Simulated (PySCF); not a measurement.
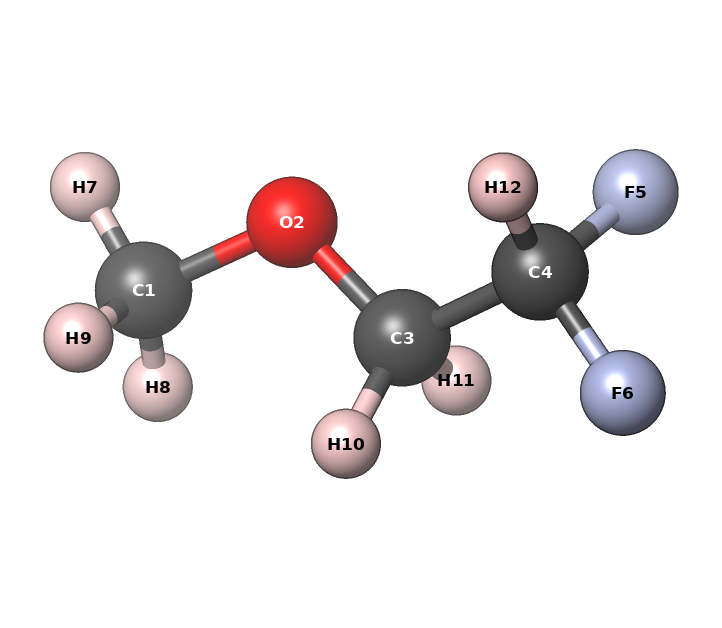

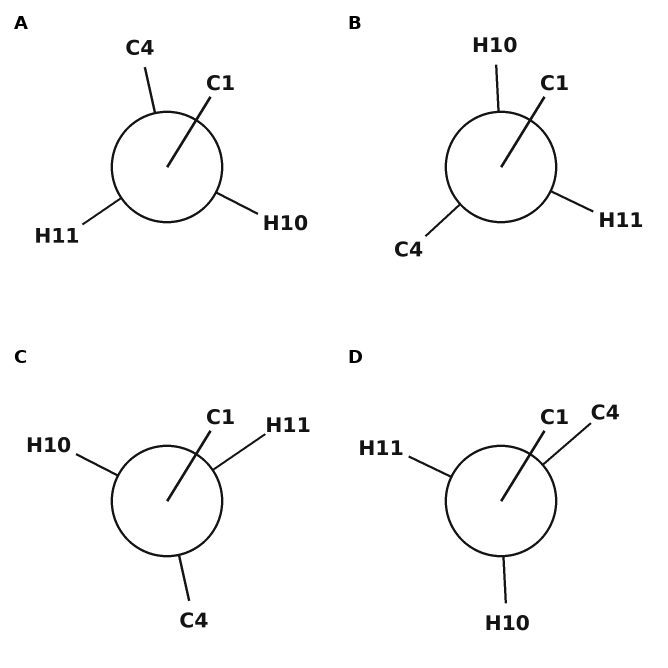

Atoms fade into the background with distance from the viewer. Bonds that would overlap in a projection are set slightly apart. Geometry: a frame of a GFN2-xTB molecular-dynamics simulation, not a minimum.

> Which Newman projection shows the view along O2–C3, with O2 in front?

B. The torsion angle C1–O2–C3–C4 is −164°, antiperiplanar (anti).

The PBE0/pcSseg-1 NMR shielding run behind this (12 atoms in its input) took 15 s of wall time on one thread of Arm Neoverse N1, with a peak memory of 0.65 GiB. The host was shared, so the time is rough.
